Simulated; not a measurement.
```
W Se
1.0
     5.70601    0.00000    0.00000
     0.00000    5.70601    0.00000
     0.00000    0.00000    5.70601
W Se
4 4
Cartesian
  0.0000 0.0000 0.0000
  2.8530 2.8530 0.0000
  2.8530 0.0000 2.8530
  0.0000 2.8530 2.8530
  2.8530 0.0000 0.0000
  0.0000 2.8530 0.0000
  0.0000 0.0000 2.8530
  2.8530 2.8530 2.8530
```

Space group Fm-3m; started from the rock salt prototype, which need not be the ambient phase; Hubbard U of 6.2 eV on W d only; spin-polarised.

Level of theory: DFT r2SCAN+U, scalar-relativistic, plane waves, PAW.

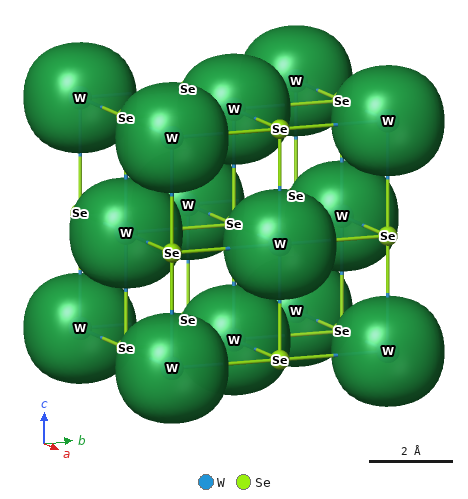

WSe. Isosurfaces of the spin density at +0.1 (green) and −0.1 e/Å³ (red), seen slightly off an axis. Sticks mark near contacts.

> Describe the spin distribution.

The largest spin moments sit on W: +3.2 μB (×4) in one cell of 8 atoms, with smaller moments on other sites: Se (up to −0.25 μB): parallel main moments, as the calculation's own cell holds one site of this kind. The cell of the calculation (2 atoms) carries 4.0 μB of net spin moment. Only one sign reaches the isovalue.

The r2SCAN+U cell relaxation behind this (2 atoms in its input) took 95 s on one thread of virtual AMD Turin (Zen 5), with a peak memory of 0.7 GiB. Launch command: `dft run input.yaml --threads 1 --pin off --max-ram 2560MiB --backend cpu --events-out ev --progress --plain --runs-dir out`. The host was shared, so the time is rough. The program was a development build.
